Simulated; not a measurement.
**Geometry relaxation of Mg$_{2}$Al$_{30}$P$_{32}$ (part 1 of 2)**

- system: Mg$_{2}$Al$_{30}$P$_{32}$ (defect cell, 64 atoms in the cell)
- method: DFT, PBEsol, PAW, plane waves

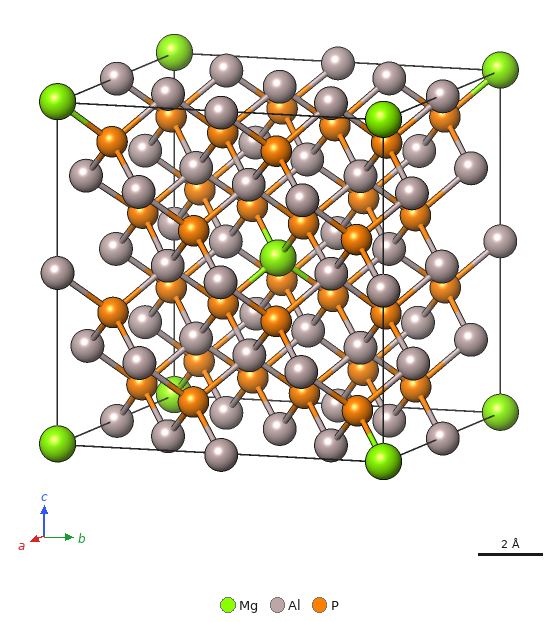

Fig. 1: The structure as given in the input (ball-and-stick view of the cell of the calculation, seen slightly off an axis). Near neighbours in the crystal (not all of them lie inside the picture): Mg has 4 P at 2.32 to 2.38 Å; Al has 4 P at 2.29 to 2.43 Å; P has 3 Al at 2.33 to 2.43 Å and 1 Mg at 2.32 to 2.38 Å; P has 4 Al at 2.29 to 2.43 Å.

**Key numbers**

- outcome: converged
- electrons treated: 270
- free energy: −43275.8213 eV
- Fermi energy: 4.906 eV
- net moment of the cell: 1.97 μB
- largest force (length of the vector) at the end: 0.018 eV/Å
- hardware: 8 threads of Intel Xeon @ 2.50GHz, 16 GiB of memory available, shared host
- wall time: 72 s (CPU time 9 min)
- peak memory: 2.9 GiB

**Remarks**

The k-point mesh is coarse for a cell of this size, so the results may not be converged.

**The input**
```yaml
crystal:
  lattice:
    - [10.940000, 0.000000, 0.000000]
    - [0.000000, 10.940000, 0.000000]
    - [0.000000, 0.000000, 10.940000]
  atoms:
    - { symbol: Mg, position: [0.000652, 0.000842, 0.002053], spin: 0.2 }
    - { symbol: Mg, position: [0.499762, 0.497776, 0.498890], spin: 0.2 }
    - { symbol: Al, position: [0.998866, 0.000013, 0.501109] }
    - { symbol: Al, position: [0.002428, 0.503334, 0.996069] }
    - { symbol: Al, position: [0.002802, 0.501622, 0.500269] }
    - { symbol: Al, position: [0.502274, 0.004066, 0.997566] }
    - { symbol: Al, position: [0.500358, 0.000556, 0.499722] }
    - { symbol: Al, position: [0.500194, 0.502762, 0.999477] }
    - { symbol: Al, position: [0.249761, 0.249353, 0.997469] }
    - { symbol: Al, position: [0.251612, 0.248452, 0.498439] }
    - { symbol: Al, position: [0.250328, 0.749607, 0.000484] }
    - { symbol: Al, position: [0.248249, 0.748219, 0.501806] }
    - { symbol: Al, position: [0.751200, 0.250214, 0.001467] }
    - { symbol: Al, position: [0.749860, 0.248864, 0.499160] }
    - { symbol: Al, position: [0.751480, 0.750268, 0.000483] }
    - { symbol: Al, position: [0.751753, 0.751353, 0.502029] }
    - { symbol: Al, position: [0.248971, 0.999775, 0.249435] }
    - { symbol: Al, position: [0.250283, 0.000336, 0.750717] }
    - { symbol: Al, position: [0.246518, 0.499167, 0.250147] }
    - { symbol: Al, position: [0.250416, 0.497580, 0.750686] }
    - { symbol: Al, position: [0.749028, 0.002017, 0.252247] }
    - { symbol: Al, position: [0.752121, 0.998863, 0.749904] }
    - { symbol: Al, position: [0.746877, 0.498111, 0.250047] }
    - { symbol: Al, position: [0.752799, 0.498331, 0.749276] }
    - { symbol: Al, position: [0.998763, 0.251213, 0.251074] }
    - { symbol: Al, position: [0.999668, 0.249072, 0.750885] }
    - { symbol: Al, position: [0.000707, 0.748133, 0.250753] }
    - { symbol: Al, position: [0.000914, 0.751961, 0.752670] }
    - { symbol: Al, position: [0.500010, 0.246011, 0.250522] }
    - { symbol: Al, position: [0.500376, 0.246560, 0.749084] }
    - { symbol: Al, position: [0.499268, 0.750481, 0.249282] }
    - { symbol: Al, position: [0.499937, 0.750715, 0.750827] }
    - { symbol: P, position: [0.126275, 0.121546, 0.123525], spin: 0.2 }
    - { symbol: P, position: [0.123058, 0.122784, 0.624566] }
    - { symbol: P, position: [0.125853, 0.624607, 0.123490] }
    - { symbol: P, position: [0.125536, 0.625781, 0.625268] }
    - { symbol: P, position: [0.621902, 0.123860, 0.127024] }
    - { symbol: P, position: [0.622388, 0.126708, 0.628253] }
    - { symbol: P, position: [0.625881, 0.623952, 0.128175] }
    - { symbol: P, position: [0.628232, 0.621942, 0.623531], spin: 0.2 }
    - { symbol: P, position: [0.376912, 0.376401, 0.124493] }
    - { symbol: P, position: [0.374923, 0.374313, 0.625410], spin: 0.2 }
    - { symbol: P, position: [0.375032, 0.875187, 0.123776] }
    - { symbol: P, position: [0.373751, 0.874102, 0.623930] }
    - { symbol: P, position: [0.877110, 0.373326, 0.126040] }
    - { symbol: P, position: [0.874880, 0.373346, 0.625880] }
    - { symbol: P, position: [0.874939, 0.875754, 0.125980], spin: 0.2 }
    - { symbol: P, position: [0.877463, 0.873751, 0.626353] }
    - { symbol: P, position: [0.374528, 0.125147, 0.374893] }
    - { symbol: P, position: [0.375125, 0.124736, 0.874555] }
    - { symbol: P, position: [0.375849, 0.622098, 0.375059], spin: 0.2 }
    - { symbol: P, position: [0.373364, 0.626883, 0.874169] }
    - { symbol: P, position: [0.874950, 0.125791, 0.374417] }
    - { symbol: P, position: [0.874323, 0.122481, 0.873142], spin: 0.2 }
    - { symbol: P, position: [0.872902, 0.625621, 0.373982] }
    - { symbol: P, position: [0.873836, 0.626474, 0.871389] }
    - { symbol: P, position: [0.130183, 0.377207, 0.374201] }
    - { symbol: P, position: [0.126460, 0.376103, 0.874576] }
    - { symbol: P, position: [0.119942, 0.874529, 0.376568] }
    - { symbol: P, position: [0.123339, 0.874523, 0.876149], spin: 0.2 }
    - { symbol: P, position: [0.623632, 0.373642, 0.376058], spin: 0.2 }
    - { symbol: P, position: [0.625607, 0.373108, 0.876934] }
    - { symbol: P, position: [0.625667, 0.873828, 0.373427] }
    - { symbol: P, position: [0.624490, 0.875349, 0.872217] }
  symmetry: { detect: false }
kpoints:
  mp_grid: { grid: [1, 1, 1], shift: [0.25, 0.25, 0.25] }
hamiltonian:
  xc: pbesol
magnetization:
  spin_polarized: true
scf:
  occupations: { method: fermi_dirac, width: 0.01 }
relax:
  f_tol: 0.03
  max_steps: 80
  escape_saddle: false
  adjacent_minimum: "off"
output:
  forces: true
  eigenvalues: true
  populations: true
```

Launch command:
```bash
dft run in.yaml --threads 8 --pin off --max-ram 15200MiB --runs-dir r --events-out ev --progress --plain
```

**Log**
```
Pseudopotentials: kind: paw
Functional definition: PBEsol
  exchange = pbesol_x
  correlation = pbesol_c
Crystal: 64 atoms, lattice volume = 1309.339 Å³
Basis set: ecut = 420 eV, 25677 PW (Γ), exchange–correlation on 150×150×150 points (8 copies of the dense FFT grid, shifted against one another)
Bands: 200, of which v1, the nominal top of the filled ones, is band 135 counted from 1 (134 counted from 0)
Symmetry: 1 space group operations
k-points: 1
Non-local potential: Mg, projectors of the file, l = 0: 3, l = 1: 2, l = 2: 1
Non-local potential: Al, projectors of the file, l = 0: 2, l = 1: 2, l = 2: 1
Non-local potential: P, projectors of the file, l = 0: 2, l = 1: 2, l = 2: 2
PAW form: soft (Blöchl's): semilocal exchange-correlation on the pseudo side does not see the compensation charge
PAW frozen core: Mg, regenerated for the run's functional, and the local potential with it (the file was generated under x = pbe(κ = 0.804, μ = 0.2195149727645171), c = pbe(β = 0.06672455060314922))
PAW frozen core: Al, regenerated for the run's functional, and the local potential with it (the file was generated under x = pbe(κ = 0.804, μ = 0.2195149727645171), c = pbe(β = 0.06672455060314922))
PAW frozen core: P, regenerated for the run's functional, and the local potential with it (the file was generated under x = pbe(κ = 0.804, μ = 0.2195149727645171), c = pbe(β = 0.06672455060314922))
PAW one-centre angular grid: Mg, 110 points (default); XC on 64 Gauss nodes
PAW one-centre angular grid: Al, 110 points (default); XC on 64 Gauss nodes
PAW one-centre angular grid: P, 110 points (default); XC on 64 Gauss nodes
Initial density: superposition of atomic densities (chi_scale 0.1, normalization cell, long waves kept (reshape's long-wave potential 0.10 eV rms))
Starting moments: Σ|m| = 2 μB on 10 of 64 sites
Initial wavefunctions: pseudopotential atomic-orbital guess
Functional: x = pbesol(κ = 0.804, μ = 0.12345679012345678), c = pbesol(β = 0.046)
SCF iter   1: F=—  HF=-43287.154179 eV  |F-HF|=—  |Δ(HF+E_count)|=         —  Δρ=2.34e-2 (↑2.27e-2 ↓2.34e-2)  dr2=4.11e1  dr2_m=1.97e-1  M=1.432 μB ∫|m|=1.496 μB  β_m=0.30  ethr=3.10e-3  ⟨swp⟩=8.0  Hψ=2099  notcnv=0  defer=71
preconditioner: auto → Resta (q_TF=auto, 2.097 Å⁻¹)  ε∞=4.5  [insulator: Δε(μ)=0.030 eV  Ē_g=8.706 eV  σ=0.010 eV  W_gap=0.63  n_scr=202 (ndim 8)  ℏωp=16.4 eV  f_vac=0.000  D(μ)=48.01/eV (n_scr^D=388)  ε∞_Penn≈4.5]
spin=Collinear: Resta preconditioning applied to the charge; magnetization (m = ρ↑ − ρ↓) channel mixes plain (no charge-response kernel on spin).
SCF iter   2: F=—  HF=-43280.118792 eV  |F-HF|=—  |Δ(HF+E_count)|=    7.04e0  Δρ=1.62e-2 (↑1.62e-2 ↓1.62e-2)  dr2=1.81e1  dr2_m=9.53e-2  M=1.703 μB ∫|m|=1.744 μB  β_m=0.30  ethr=3.10e-3  ⟨swp⟩=3.5  Hψ=715  notcnv=0  defer=114
SCF iter   3: F=—  HF=-43274.994432 eV  |F-HF|=—  |Δ(HF+E_count)|=    5.12e0  Δρ=5.17e-3 (↑5.17e-3 ↓4.96e-3)  dr2=1.10e0  dr2_m=4.82e-2  M=1.842 μB ∫|m|=1.883 μB  β_m=0.30  ethr=3.10e-3  ⟨swp⟩=3.0  Hψ=570  notcnv=0  defer=114
SCF iter   4: F=—  HF=-43274.797635 eV  |F-HF|=—  |Δ(HF+E_count)|=   1.97e-1  Δρ=1.91e-3 (↑1.91e-3 ↓1.90e-3)  dr2=1.00e-1  dr2_m=2.41e-2  M=1.851 μB ∫|m|=1.897 μB  β_m=0.30  ethr=4.06e-4  ⟨swp⟩=2.0  Hψ=620  notcnv=0  defer=116
SCF iter   5: F=—  HF=-43274.812128 eV  |F-HF|=—  |Δ(HF+E_count)|=   1.45e-2  Δρ=1.26e-3 (↑1.21e-3 ↓1.26e-3)  dr2=2.86e-2  dr2_m=1.24e-2  M=1.879 μB ∫|m|=1.931 μB  β_m=0.30  ethr=3.71e-5  ⟨swp⟩=2.0  Hψ=446  notcnv=0  defer=116
SCF iter   6: F=—  HF=-43274.823718 eV  |F-HF|=—  |Δ(HF+E_count)|=   1.16e-2  Δρ=8.07e-4 (↑7.85e-4 ↓8.07e-4)  dr2=4.16e-3  dr2_m=6.52e-3  M=1.903 μB ∫|m|=1.961 μB  β_m=0.30  ethr=1.06e-5  ⟨swp⟩=4.0  Hψ=557  notcnv=0  defer=116
SCF iter   7: F=—  HF=-43274.827524 eV  |F-HF|=—  |Δ(HF+E_count)|=   3.81e-3  Δρ=5.52e-4 (↑5.45e-4 ↓5.52e-4)  dr2=7.92e-4  dr2_m=3.40e-3  M=1.917 μB ∫|m|=1.981 μB  β_m=0.30  ethr=1.54e-6  ⟨swp⟩=2.0  Hψ=467  notcnv=0  defer=116
SCF iter   8: F=—  HF=-43274.828680 eV  |F-HF|=—  |Δ(HF+E_count)|=   1.16e-3  Δρ=3.91e-4 (↑3.91e-4 ↓3.85e-4)  dr2=7.34e-5  dr2_m=1.80e-3  M=1.926 μB ∫|m|=1.996 μB  β_m=0.30  ethr=2.93e-7  ⟨swp⟩=2.0  Hψ=535  notcnv=0  defer=116
SCF iter   9: F=—  HF=-43274.829203 eV  |F-HF|=—  |Δ(HF+E_count)|=   5.23e-4  Δρ=2.83e-4 (↑2.83e-4 ↓2.82e-4)  dr2=1.89e-5  dr2_m=9.53e-4  M=1.933 μB ∫|m|=2.007 μB  β_m=0.30  ethr=8.33e-9  ⟨swp⟩=19.0  Hψ=3035  notcnv=0
SCF iter  10: F=—  HF=-43274.829507 eV  |F-HF|=—  |Δ(HF+E_count)|=   3.04e-4  Δρ=2.07e-4 (↑2.05e-4 ↓2.07e-4)  dr2=2.98e-6  dr2_m=5.10e-4  M=1.938 μB ∫|m|=2.015 μB  β_m=0.30  ethr=7.00e-9  ⟨swp⟩=7.0  Hψ=1590  notcnv=0
SCF iter  11: F=—  HF=-43274.829687 eV  |F-HF|=—  |Δ(HF+E_count)|=   1.80e-4  Δρ=1.52e-4 (↑1.51e-4 ↓1.52e-4)  dr2=1.41e-6  dr2_m=2.75e-4  M=1.942 μB ∫|m|=2.022 μB  β_m=0.30  ethr=1.10e-9  ⟨swp⟩=6.0  Hψ=1524  notcnv=0
SCF iter  12: F=—  HF=-43274.829794 eV  |F-HF|=—  |Δ(HF+E_count)|=   1.06e-4  Δρ=1.12e-4 (↑1.11e-4 ↓1.12e-4)  dr2=2.89e-7  dr2_m=1.50e-4  M=1.945 μB ∫|m|=2.027 μB  β_m=0.30  ethr=5.21e-10  ⟨swp⟩=6.5  Hψ=1509  notcnv=0
SCF iter  13: F=—  HF=-43274.829857 eV  |F-HF|=—  |Δ(HF+E_count)|=   6.32e-5  Δρ=8.36e-5 (↑8.24e-5 ↓8.36e-5)  dr2=6.18e-7  dr2_m=8.26e-5  M=1.947 μB ∫|m|=2.031 μB  β_m=0.30  ethr=1.07e-10  ⟨swp⟩=6.0  Hψ=1325  notcnv=0
Mixer restart at iter 13: flushing history
spin-set hold released at iteration 13 (site moments contracting): the magnetisation degrees of freedom join the quasi-Newton model from the next iteration; the mixer history was flushed
SCF iter  14: F=—  HF=-43274.829895 eV  |F-HF|=—  |Δ(HF+E_count)|=   3.79e-5  Δρ=6.27e-5 (↑6.12e-5 ↓6.27e-5)  dr2=7.44e-7  dr2_m=4.60e-5  M=1.949 μB ∫|m|=2.034 μB  β_m=0.65  ethr=1.07e-10  ⟨swp⟩=6.0  Hψ=1249  notcnv=0
SCF iter  15: F=—  HF=-43274.829951 eV  |F-HF|=—  |Δ(HF+E_count)|=   5.62e-5  Δρ=6.49e-6 (↑5.79e-6 ↓6.49e-6)  dr2=1.18e-7  dr2_m=4.39e-7  M=1.954 μB ∫|m|=2.044 μB  β_m=0.82  ethr=1.07e-10  ⟨swp⟩=7.5  Hψ=1550  notcnv=0
SCF iter  16: F=-43274.829952 eV  HF=-43274.829952 eV  |F-HF|=7.21e-8  |Δ(HF+E_count)|=   8.12e-7  Δρ=1.80e-6 (↑1.16e-6 ↓1.80e-6)  dr2=1.16e-7  dr2_m=2.31e-8  M=1.954 μB ∫|m|=2.046 μB  ethr=4.38e-11  ⟨swp⟩=3.0  Hψ=688  notcnv=0
SCF 1 converged in 16 iterations: F = -43274.829952 eV  dr2 = 1.16e-7
  greatest PAW one-centre occupation: 1.000 electrons in one spin orbital (limit 2), on the Mg atom at site 0 (counted from 0), in its partial waves of l = 0
relax step   1: F+E_penalty+E_count = -43274.82995186 eV  Δ(F+E_penalty+E_count) = +0.000e0 eV  max|allowed force component| = 1.232e0 eV/Å  Δτ_max = 0.0000 Å  (16 SCF iters, dr2 threshold 2.25e-5 eV, accepted)
Initial density: handed on by an earlier stage of this run
Starting moments: Σ|m| = 2 μB on 10 of 64 sites; this step starts from the density that it was given
Initial wavefunctions: those handed on with the density
iter 1 solved again at ethr=1.40e-4 eV; its pass at ethr=3.10e-3 eV (dr2=3.78e-1 eV) is discarded
SCF iter   1: F=—  HF=-43275.815168 eV  |F-HF|=—  |Δ(HF+E_count)|=         —  Δρ=1.81e-3 (↑1.77e-3 ↓1.81e-3)  dr2=3.78e-1  dr2_m=1.10e-3  M=1.963 μB ∫|m|=2.058 μB  β_m=0.30  ethr=1.40e-4  ⟨swp⟩=1.5  Hψ=1406  notcnv=0  defer=116
preconditioner: auto → Resta (q_TF=auto, 2.097 Å⁻¹)  ε∞=4.8  [insulator: Δε(μ)=0.088 eV  Ē_g=8.381 eV  σ=0.010 eV  W_gap=0.98  n_scr=202 (ndim 8)  ℏωp=16.4 eV  f_vac=0.000  D(μ)=3.70/eV (n_scr^D=6)  ε∞_Penn≈4.8]
spin=Collinear: Resta preconditioning applied to the charge; magnetization (m = ρ↑ − ρ↓) channel mixes plain (no charge-response kernel on spin).
relax step   2: F+E_penalty+E_count = -43275.71804747 eV  Δ(F+E_penalty+E_count) = -8.881e-1 eV  max|allowed force component| = 3.562e-1 eV/Å  Δτ_max = 0.1117 Å  (6 SCF iters, dr2 threshold 9.48e-5 eV, accepted)
preconditioner: auto → Resta (q_TF=auto, 2.097 Å⁻¹)  ε∞=4.8  [insulator: Δε(μ)=0.093 eV  Ē_g=8.393 eV  σ=0.010 eV  W_gap=0.98  n_scr=202 (ndim 8)  ℏωp=16.4 eV  f_vac=0.000  D(μ)=2.99/eV (n_scr^D=6)  ε∞_Penn≈4.8]
spin=Collinear: Resta preconditioning applied to the charge; magnetization (m = ρ↑ − ρ↓) channel mixes plain (no charge-response kernel on spin).
iter 6 did not close the SCF: its close was put off for a magnetic moment that had not settled (scf_convergence_deferred on its scf_iter line)
SCF iter   6: F=-43275.813871 eV  HF=-43275.813872 eV  |F-HF|=3.44e-7  |Δ(HF+E_count)|=   1.10e-6  Δρ=5.68e-6 (↑5.21e-6 ↓5.68e-6)  dr2=2.28e-6  dr2_m=2.42e-8  M=1.972 μB ∫|m|=2.068 μB  β_m=0.79  ethr=2.94e-9  ⟨swp⟩=16.0  Hψ=2643  notcnv=0
SCF iter   7: F=-43275.813872 eV  HF=-43275.813872 eV  |F-HF|=3.13e-7  |Δ(HF+E_count)|=   4.69e-7  Δρ=2.53e-6 (↑1.88e-6 ↓2.53e-6)  dr2=6.30e-7  dr2_m=7.38e-9  M=1.972 μB ∫|m|=2.068 μB  ethr=8.44e-10  ⟨swp⟩=2.0  Hψ=834  notcnv=0
SCF 3 converged in 7 iterations: F = -43275.813872 eV  dr2 = 6.30e-7
  greatest PAW one-centre occupation: 1.000 electrons in one spin orbital (limit 2), on the Mg atom at site 1 (counted from 0), in its partial waves of l = 0
relax step   3: F+E_penalty+E_count = -43275.81387185 eV  Δ(F+E_penalty+E_count) = -9.582e-2 eV  max|allowed force component| = 1.252e-1 eV/Å  Δτ_max = 0.0662 Å  (7 SCF iters, dr2 threshold 7.93e-6 eV, accepted)
SCF iter   1: F=—  HF=-43275.823114 eV  |F-HF|=—  |Δ(HF+E_count)|=         —  Δρ=2.89e-4 (↑2.67e-4 ↓2.89e-4)  dr2=4.92e-3  dr2_m=6.93e-5  M=1.971 μB ∫|m|=2.067 μB  β_m=0.30  ethr=3.63e-5  ⟨swp⟩=4.0  Hψ=766  notcnv=0  defer=116
preconditioner: auto → Resta (q_TF=auto, 2.097 Å⁻¹)  ε∞=4.8  [insulator: Δε(μ)=0.098 eV  Ē_g=8.385 eV  σ=0.010 eV  W_gap=0.99  n_scr=202 (ndim 8)  ℏωp=16.4 eV  f_vac=0.000  D(μ)=2.84/eV (n_scr^D=6)  ε∞_Penn≈4.8]
spin=Collinear: Resta preconditioning applied to the charge; magnetization (m = ρ↑ − ρ↓) channel mixes plain (no charge-response kernel on spin).
SCF iter   2: F=—  HF=-43275.822452 eV  |F-HF|=—  |Δ(HF+E_count)|=   6.62e-4  Δρ=2.04e-4 (↑1.95e-4 ↓2.04e-4)  dr2=2.28e-3  dr2_m=2.95e-5  M=1.971 μB ∫|m|=2.067 μB  β_m=0.63  ethr=1.82e-6  ⟨swp⟩=2.0  Hψ=579  notcnv=0  defer=116
SCF iter   3: F=—  HF=-43275.821979 eV  |F-HF|=—  |Δ(HF+E_count)|=   4.73e-4  Δρ=4.43e-5 (↑3.12e-5 ↓4.43e-5)  dr2=1.78e-4  dr2_m=2.59e-6  M=1.971 μB ∫|m|=2.066 μB  β_m=0.61  ethr=8.46e-7  ⟨swp⟩=2.5  Hψ=445  notcnv=0  defer=116
SCF iter   4: F=—  HF=-43275.821262 eV  |F-HF|=—  |Δ(HF+E_count)|=   7.17e-4  Δρ=1.74e-5 (↑1.26e-5 ↓1.74e-5)  dr2=2.02e-5  dr2_m=3.99e-7  M=1.971 μB ∫|m|=2.066 μB  β_m=0.65  ethr=6.59e-8  ⟨swp⟩=2.0  Hψ=422  notcnv=0  defer=116
SCF iter   5: F=—  HF=-43275.821262 eV  |F-HF|=—  |Δ(HF+E_count)|=   2.25e-7  Δρ=4.69e-6 (↑4.57e-6 ↓4.69e-6)  dr2=1.36e-6  dr2_m=8.41e-9  M=1.971 μB ∫|m|=2.066 μB  β_m=0.73  ethr=7.50e-9  ⟨swp⟩=2.0  Hψ=433  notcnv=0  defer=116
SCF iter   6: F=-43275.821262 eV  HF=-43275.821262 eV  |F-HF|=5.23e-8  |Δ(HF+E_count)|=   4.09e-7  Δρ=1.58e-6 (↑1.31e-6 ↓1.58e-6)  dr2=2.06e-7  dr2_m=2.69e-9  M=1.971 μB ∫|m|=2.066 μB  ethr=4.85e-10  ⟨swp⟩=14.0  Hψ=2165  notcnv=0
SCF 4 converged in 6 iterations: F = -43275.821262 eV  dr2 = 2.06e-7
relax step   4: F+E_penalty+E_count = -43275.82126231 eV  Δ(F+E_penalty+E_count) = -7.390e-3 eV  max|allowed force component| = 1.167e-2 eV/Å  Δτ_max = 0.0144 Å  (6 SCF iters, dr2 threshold 1.31e-6 eV, accepted)
iter 1 solved again at ethr=7.58e-11 eV; its pass at ethr=3.10e-3 eV (dr2=2.05e-7 eV) is discarded
SCF iter   1: F=—  HF=-43275.821262 eV  |F-HF|=—  |Δ(HF+E_count)|=         —  Δρ=1.58e-6 (↑1.31e-6 ↓1.58e-6)  dr2=2.05e-7  dr2_m=2.71e-9  M=1.971 μB ∫|m|=2.066 μB  β_m=0.30  ethr=7.58e-11  ⟨swp⟩=1.0  Hψ=936  notcnv=0
preconditioner: auto → Resta (q_TF=auto, 2.097 Å⁻¹)  ε∞=4.8  [insulator: Δε(μ)=0.098 eV  Ē_g=8.385 eV  σ=0.010 eV  W_gap=0.99  n_scr=202 (ndim 8)  ℏωp=16.4 eV  f_vac=0.000  D(μ)=2.89/eV (n_scr^D=6)  ε∞_Penn≈4.8]
spin=Collinear: Resta preconditioning applied to the charge; magnetization (m = ρ↑ − ρ↓) channel mixes plain (no charge-response kernel on spin).
iter 2 did not close the SCF: its close was put off for a magnetic moment that had not settled (scf_convergence_deferred on its scf_iter line)
SCF iter   2: F=-43275.821262 eV  HF=-43275.821262 eV  |F-HF|=2.12e-8  |Δ(HF+E_count)|=   1.01e-8  Δρ=1.06e-6 (↑1.00e-6 ↓1.06e-6)  dr2=7.26e-8  dr2_m=7.88e-10  M=1.971 μB ∫|m|=2.066 μB  β_m=0.54  ethr=3.70e-11  ⟨swp⟩=3.0  Hψ=875  notcnv=0
SCF iter   3: F=-43275.821262 eV  HF=-43275.821262 eV  |F-HF|=4.04e-9  |Δ(HF+E_count)|=   3.04e-8  Δρ=4.92e-7 (↑4.24e-7 ↓4.92e-7)  dr2=1.66e-8  dr2_m=2.39e-10  M=1.971 μB ∫|m|=2.066 μB  ethr=2.69e-11  ⟨swp⟩=1.5  Hψ=885  notcnv=0
SCF 5 converged in 3 iterations: F = -43275.821262 eV  dr2 = 1.66e-8
relax step   5: F+E_penalty+E_count = -43275.82126241 eV  Δ(F+E_penalty+E_count) = -9.732e-8 eV  max|allowed force component| = 1.165e-2 eV/Å  Δτ_max = 0.0000 Å  (3 SCF iters, accepted)
```

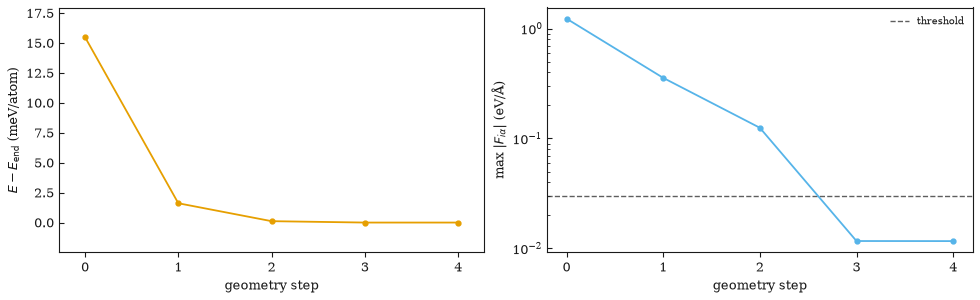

Fig. 2: Progress of the relaxation, step by step (the first geometry is step 0 here and step 1 in the log).
